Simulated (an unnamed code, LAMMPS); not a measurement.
# How settings change the result for glassy NaFeSi2O6 (120 atoms), part 4 of 4

One fixed geometry of glassy NaFeSi2O6 (120 atoms) is solved on a ladder of settings. A setting counts as converged where the r.m.s. difference of forces stays under 1 % of the r.m.s. force.

unnamed code; Kohn-Sham DFT, PBE, PAW (set soft_2), plane waves.

The cell: 12 Fe, 12 Na, 72 O and 24 Si. The quench rate of 10 K/ps far exceeds what a furnace or splat quench reaches. The starting topology of bonds comes from the classical model. Without a Hubbard term or exact exchange, open shells on Fe are likely too delocalised. Sampling is at Γ alone, for a cell whose shortest periodic width is 12 Å.

So far. Step 7 (Cutoff 250 eV): Forces differ from the reference by 196 meV/Å r.m.s., 16 % of their size, far over a tolerance of 1 %; the energy by +1430 meV/atom, the pressure by +0.92 GPa and the gap by +0.035 eV. The setting is coarser than the default on purpose. Step 8 (A changed input): The fault in the input: atoms that overlap (crystal.atoms[20].position = [0.21461167, 0.16245, 0.24958]). The fix is to restore the position.

### 10. The reference in detail

With the settings judged, the reference run is read for its physics.

Length of the force by element:

```csv
element,coordination,atoms,mean length of the force (eV/Å),spread,least,most
Fe,all,12,1.32,0.497,0.588,2.14
Na,all,12,0.600,0.254,0.230,1.14
O,all,72,1.85,1.22,0.354,5.95
Si,all,24,2.42,1.01,1.16,5.65
```

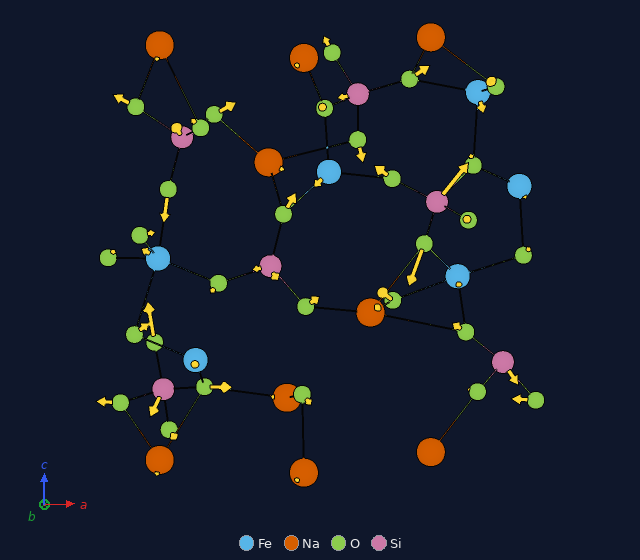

Forces as arrows; the longest in the cell is 5.95 eV/Å. Drawn is a slice 4 Å thick, seen along the normal of the ac plane.

Intrinsic-atomic-orbital charges by element:

```csv
element,coordination,atoms,mean charge (e),spread,least,most
Fe,all,12,1.50,0.027,1.44,1.54
Na,all,12,0.800,0.014,0.766,0.820
O,all,72,-0.945,0.0503,-1.10,-0.855
Si,all,24,1.69,0.046,1.60,1.76
```

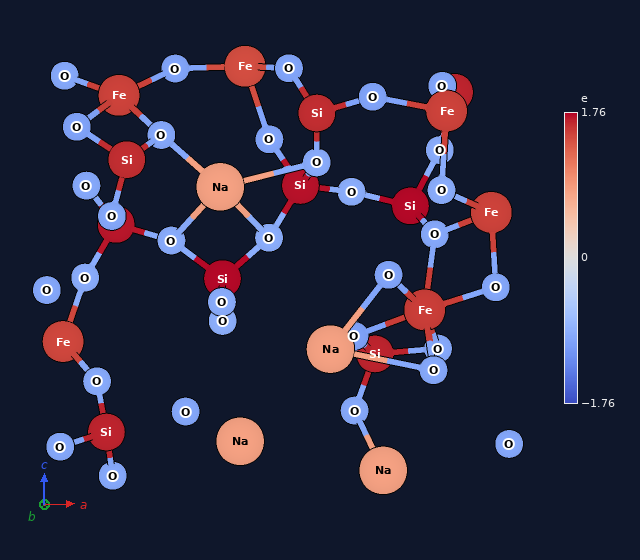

Atoms coloured by intrinsic-atomic-orbital charge. Drawn is a slice 4 Å thick, seen along the normal of the ac plane. Bonds to atoms that aren't drawn are left out.

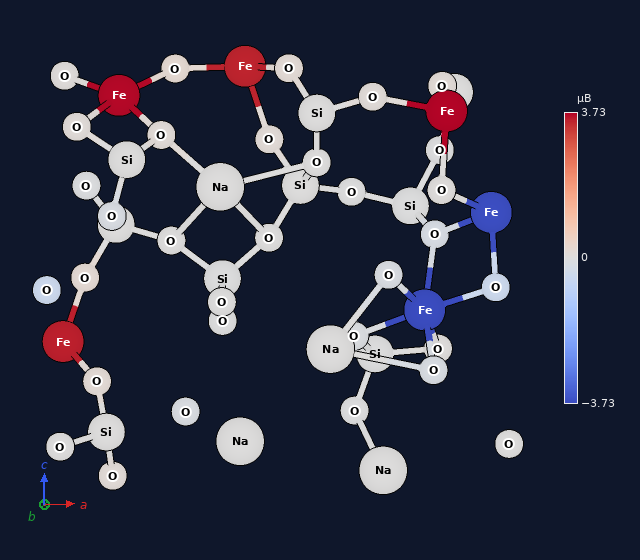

Atoms coloured by their magnetic moment. Drawn is a slice 4 Å thick, seen along the normal of the ac plane. Bonds to atoms that aren't drawn are left out.

Magnetic moments by element:

```csv
element,coordination,atoms,mean moment (μB),spread,least,most
Fe,all,12,-1.0e-4,3.62,-3.71,3.73
Na,all,12,2.0e-4,6.0e-4,-9.0e-4,0.0014
O,all,72,4.0e-4,0.116,-0.449,0.220
Si,all,24,-1.0e-4,0.0032,-0.0059,0.0084
```

Density of states as counts of states in windows of 1 eV (from the Fermi level), total and the larger projections:

```csv
from (eV),to (eV),total up,total down,O p,Fe d,Si p
-14,-11,0.0,0.0,0.0,0.0,0.0
-11,-10,3.5,3.6,4.7,0.0,0.3
-10,-9,4.5,4.5,6.1,0.1,0.7
-9,-8,7.1,6.8,9.7,0.3,1.3
-8,-7,12.8,12.2,18.0,0.9,3.3
-7,-6,19.6,19.5,26.3,6.2,3.7
-6,-5,27.6,29.3,37.4,12.4,3.8
-5,-4,39.9,40.2,56.0,16.7,3.3
-4,-3,42.3,41.4,64.9,12.8,2.4
-3,-2,43.2,43.4,72.2,9.8,1.7
-2,-1,37.6,35.9,62.4,8.3,0.8
-1,0,7.9,9.2,12.4,3.9,0.2
0,1,13.9,14.2,4.2,23.1,0.2
1,2,11.8,13.4,5.1,18.7,0.2
2,3,5.3,3.3,1.8,4.5,0.1
3,4,2.8,2.7,0.5,0.0,0.2
4,5,4.8,4.4,0.9,0.1,0.7
```

The curve was stored every 0.100 eV, coarse against its broadening of 0.08 eV, so these counts are rough.

Between -26 and -14 eV lie 216 more states.

The stored curve holds about 708 of the 828 electrons; the rest, give or take the few that broadening carries across the Fermi level, lie in deeper levels below its range.

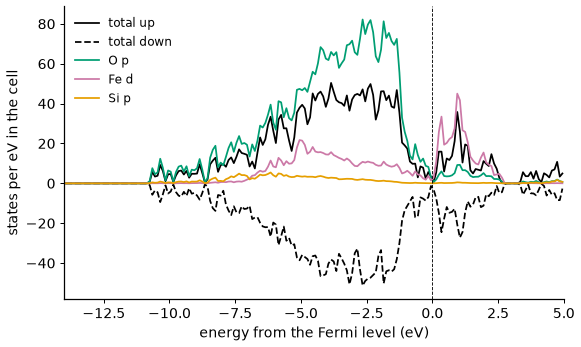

Total and projected density of states, with the broadening of the input. Down spins are drawn downwards.

The levels nearest the highest filled one (over half full), pooled over k-points and spins:

```csv
level less the highest filled one (eV),occupation
-0.331,1
-0.284,1
-0.236,1
-0.155,1
-0.044,1
0,1
0.251,0
0.321,0
0.386,0
0.419,0
0.426,0
0.426,0
```

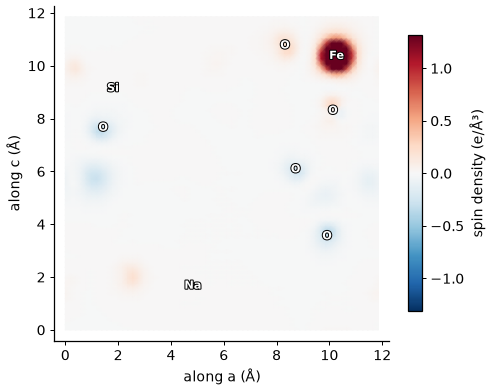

Spin density in the ac plane at fractional y = 0.340, with atoms of Fe and Na and O and Si within 0.2 Å of it.

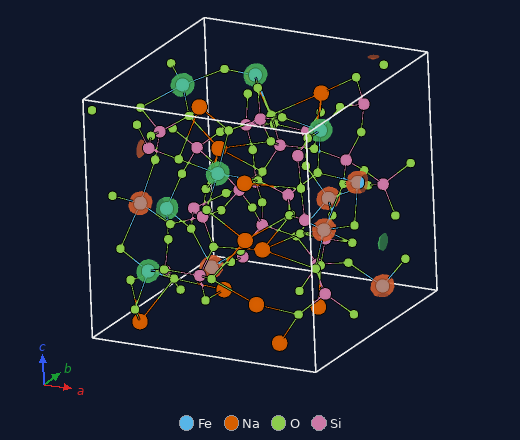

Surfaces of spin density = ±1.7 e/Å³, which hold about 50 % of the integral of its size. The two colours are the two signs. Bonds to atoms that aren't drawn are left out.

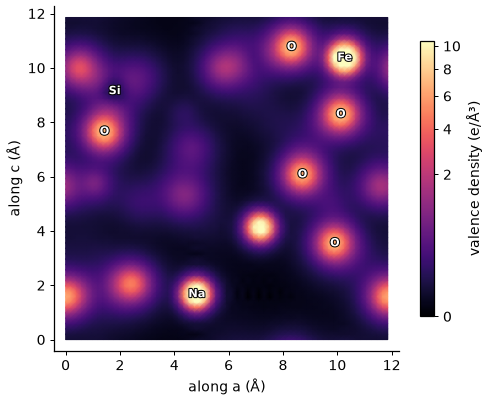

Valence density in the ac plane at fractional y = 0.340, with atoms of Fe and Na and O and Si within 0.2 Å of it. It is the smooth field of the valence electrons, not physical close to the nuclei. The colour scale is stretched toward low values.

Mean intrinsic-atomic-orbital charges: Fe +1.50, Na +0.80, O -0.95, Si +1.69 e. The cell holds a total moment of -4.0e-4 μB, from site moments of up to 3.7 μB that point both ways; no search proves this magnetic order the lowest. Just under the Fermi level the largest share is O p (75 % of the projected weight), just over it Fe d (84 % of the projected weight).

### 11. Structure statistics

These statistics describe the geometry on which the runs were made.

Density 2.76 g/cm³, 13.89 Å³ an atom.

g(r), total and by pair (bins of 0.2 Å):

```csv
r (Å),total,O-O,O-Si,O-Fe,O-Na,Si-Si,Si-Fe
1.40,0.04,0.00,0.18,0.00,0.00,0.00,0.00
1.60,3.22,0.00,13.40,0.00,0.00,0.00,0.00
1.80,0.34,0.00,0.51,1.78,0.00,0.00,0.00
2.00,0.80,0.00,0.00,6.46,0.18,0.00,0.00
2.20,0.36,0.00,0.00,1.81,1.23,0.00,0.00
2.40,0.53,0.34,0.00,0.96,2.43,0.00,0.00
2.60,1.60,3.87,0.00,0.22,1.59,0.00,0.00
2.80,0.98,1.96,0.05,0.10,1.38,0.00,0.57
3.00,0.79,1.25,0.13,0.25,0.69,1.98,0.75
3.20,1.10,0.93,0.34,0.46,0.60,3.83,3.41
3.40,0.78,0.69,0.52,0.26,0.34,0.21,4.39
3.60,0.78,0.58,0.82,1.02,0.94,0.17,1.94
3.80,1.10,0.65,1.92,1.31,0.74,0.15,0.31
4.00,1.03,0.61,1.84,1.15,0.87,1.00,0.15
4.20,1.24,1.02,1.89,1.81,1.14,0.39,0.53
4.40,1.16,0.83,1.63,1.61,1.33,0.95,0.70
4.60,0.99,0.99,0.80,1.61,0.95,0.98,1.21
4.80,1.00,1.08,0.75,0.83,1.48,1.61,0.81
5.00,1.11,1.49,0.80,0.81,1.17,2.40,0.64
5.20,1.05,1.46,0.85,0.68,0.74,1.28,1.02
5.40,0.91,1.20,0.54,0.50,0.81,1.09,1.50
5.60,0.94,1.01,0.89,0.73,0.69,1.11,1.31
5.80,0.91,0.77,1.07,0.76,0.77,0.96,1.38
```

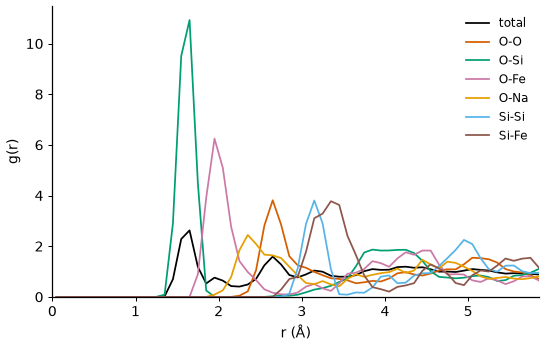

Pair distribution functions, lightly smoothed.

A closer look about O93, which bears the longest force: 10 atoms, nearest first, numbered in the order of the input, with positions taken from that point.

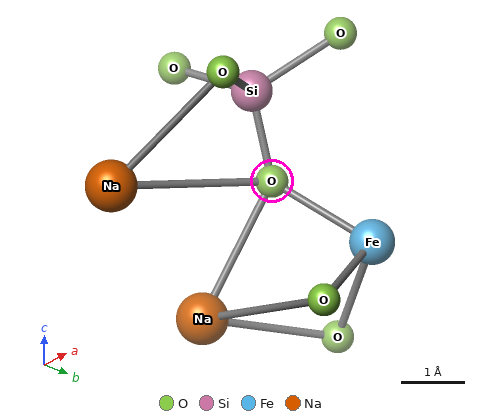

The atoms of the table, within 2.9 Å (arrows a, b, c point along x, y, z); some may hide others; the central atom is ringed.

```csv
atom,x,y,z,distance (Å),intrinsic-atomic-orbital charge (e),moment (μB),Fx,Fy,Fz (eV/Å)
O93,0.00,0.00,0.00,0.00,-0.99,-0.09,-1.56,2.73,-5.06
Si113,0.31,-0.74,1.26,1.50,1.65,0.00,3.33,-1.35,4.36
Fe3,1.04,1.24,-1.04,1.93,1.54,-3.71,0.11,0.53,-0.56
Na21,-1.54,-0.09,-1.95,2.49,0.81,0.00,0.59,0.94,0.28
O31,-1.00,-1.22,1.97,2.52,-0.97,0.10,-1.83,-1.07,1.39
O92,1.11,-2.13,0.86,2.55,-0.94,0.00,-0.24,-1.15,0.19
O53,1.41,0.19,2.22,2.63,-0.91,0.04,-0.16,-0.13,0.70
O68,1.19,0.03,-2.53,2.80,-0.95,-0.14,-1.08,0.99,0.67
Na18,-1.06,-2.56,-0.56,2.83,0.78,0.00,-0.03,-0.61,0.70
O77,-0.75,2.16,-1.80,2.91,-1.01,-0.08,-1.76,-4.59,1.50
```

### 12. What came out

| Property | Result |
| --- | --- |
| free energy per atom | -1064.9266 eV/atom |
| pressure | 2.336 GPa |
| r.m.s. force component | 1.234 eV/Å |
| gap (highest filled to lowest empty level) | 0.2505 eV |
| wall time of the 6 DFT runs | 16 min |

What this shows: No finished run tests a higher cutoff or a denser k-mesh on its own, so convergence there is open. Of the numerical variants, cutoff 250 eV (16 %) and cutoff 200 eV (49 %) lie over 1 %. Dispersion D3(BJ) (4.6 %) is in doubt, since the dispersion model switches parameters near this geometry. The change to functional PBEsol moves the forces by 68 meV/Å r.m.s. (5.5 %). Left aside here: dispersion D3(BJ) (56 meV/Å).

Between filled and empty levels lie 0.251 eV (at Γ alone); a semilocal functional tends to put such gaps too low. In a disordered cell it changes from sample to sample, and tail or defect levels can set it. The cell holds a total moment of -4.0e-4 μB, from site moments of up to 3.7 μB that point both ways; no search proves this magnetic order the lowest.

What to keep in mind: In the spin-polarised runs the search for a state of lower energy was switched off. The force components of 1.2 eV/Å r.m.s. come partly from thermal motion and partly from the difference between the classical potential and DFT. The run was spin polarised, started with 6 moments up and 6 down in a pattern of our own, ending at 0.0 μB in the cell; that starting order needn't be the real material's, and it bears on forces, charges and levels. With open d shells in the cell, the gap can be one between d levels of these ions, not the gap of the host. The pressure of 2.3 GPa is that of one thermal frame, in which the classical model's bond lengths enter as well as the volume, without the kinetic term.

Calculation beside experiment:

```csv
quantity,measured,this cell,difference,method of the measurement
nearest Si–O distance,1.63 Å,1.62 Å,-0.6 %,"neutron diffraction, Gaussian fit of T(r)"
nearest Fe–O distance,1.89 Å,1.97 Å,+4.2 %,"neutron diffraction, T(r) peak position"
nearest O–O distance,2.66 Å,2.64 Å,-0.8 %,"neutron diffraction, T(r) peak position"
```

The cell differs from the measured distances by up to 4.2 %. Distances of this cell are positions of the first main peak of g(r), or bond means where the peak is narrow; means over all bonds within a cutoff lie farther out for broad shells. The network comes from the model that made the cell; DFT did not move the atoms, so distances and counts test that model. Our coordination numbers hang on a cutoff, and experiments count neighbours in their own ways.

Wall times in the study that this comes from, which may hold more runs than are used here (NaFeSi2O6, 120 atoms), on shared hosts:

| program | run | level | k-mesh | cutoff | hardware | wall time |
| --- | --- | --- | --- | --- | --- | --- |
| unnamed code | SCF and DOS | PBE, spin-polarised | 1×1×1 | 420 eV | 4 threads of Arm Neoverse V1 | 3.1 min |
| unnamed code | SCF and DOS | PBE+D3(BJ), spin-polarised | 1×1×1 | 420 eV | 4 threads of Arm Neoverse V1 | 3 min |
| unnamed code | SCF and DOS | PBEsol, spin-polarised | 1×1×1 | 420 eV | 4 threads of Arm Neoverse V1 | 2.9 min |
| unnamed code | SCF and DOS (altered settings) | PBE, spin-polarised | 1×1×1 | 200 eV | 4 threads of Arm Neoverse V1 | 86 s |
| unnamed code | SCF and DOS (altered settings) | PBE, spin-polarised | 1×1×1 | 250 eV | 4 threads of Arm Neoverse V1 | 1.7 min |

[Logs are printed without paths, hosts, clocks, repeated set-up lines and the standing remarks that a program may print on its own settings, such as how far it seeks lower states.]

[Hosts, paths, dates, database ids (printed as entryN), source tags and the programs' standing remarks are cut or masked in the printed files.]
